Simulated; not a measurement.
# Band structure of 1T-CrSe₂ monolayer by spin

1T-CrSe₂ monolayer, a = 3.430 Å in the plane. A PBE+U calculation by the program (a plane-wave cutoff of 420 eV and 18 × 18 × 1 k-points). The cell of 3 atoms carries a moment of 2.54 μB. Zero is the Fermi level, the same for both spins.

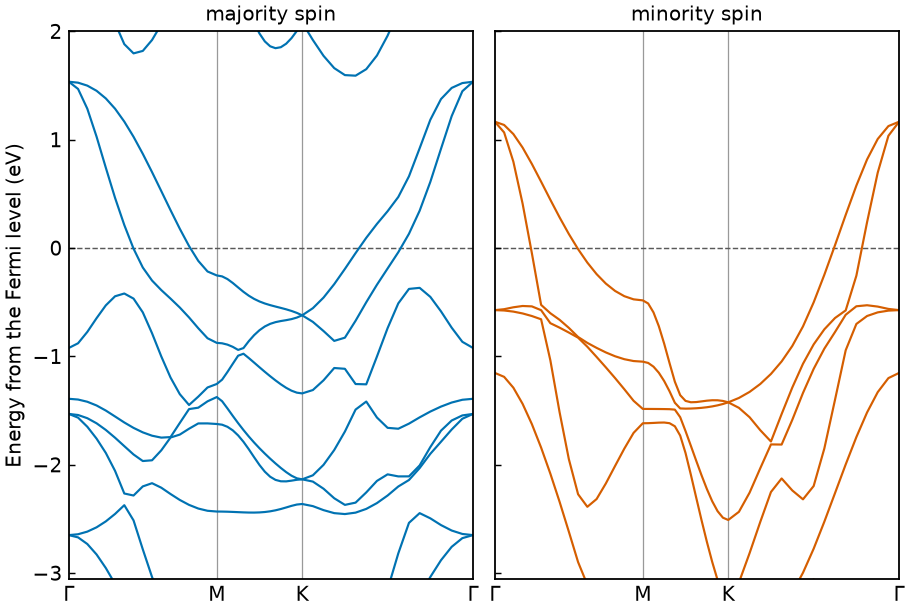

Two majority bands cross the Fermi level. Two minority bands cross the Fermi level. The bands are those of this one magnetic state; whether another order of the moments lies lower isn't tested here. Spin–orbit coupling isn't included.

Run time: 33 s on 4 threads of Arm Neoverse V1, shared host (SCF, bands and DOS, PBE+U-D3(BJ), spin-polarised, CrSe2, 3 atoms, k-mesh 18×18×1, cutoff 420 eV).
